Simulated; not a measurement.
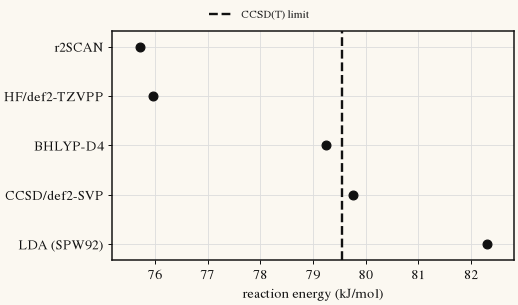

Electronic reaction energy of CH₅FGeO₂ ([CH3][Ge]([OH])([OH])[F]) + CH₃BF₂Se (C[Se]B(F)F) → GeH₂O₂F₂ ([OH][Ge]([OH])([F])[F]) + C₂H₆BFSe (C[Se]B(C)F) (SMILES in brackets) at several levels (functionals in def2-TZVPP unless a basis is named), isolated molecules at PBE0-D4 triple-zeta geometries, minima by their frequencies, no zero-point or thermal terms. The line is frozen-core CCSD(T) at the basis limit (MP2 extrapolated from triple and quadruple zeta, plus CCSD(T) less MP2 in a smaller set). No dispersion term is added to r2SCAN. The distance of CCSD/def2-SVP to the limit includes basis error.

Question: What do zero-point energy and temperature add?

Answer: Zero-point change −1.2 kJ/mol; at 298.15 K and 1 bar the CCSD(T) limit plus thermal terms gives an enthalpy of reaction of 78.4 and a free energy of 79.3 kJ/mol (harmonic PBE0-D4 modes, ideal gas).

Question: Which level comes closest to the line (CCSD(T) limit), and which misses most?

Answer: Closest CCSD/def2-SVP (79.8 kJ/mol), against 79.6 kJ/mol; farthest r2SCAN (75.7 kJ/mol).

Known limits of this run: no scalar relativity up to krypton; outer-core shells are correlated without core-valence functions, which makes the correlated values less sure; one conformer of each flexible molecule.
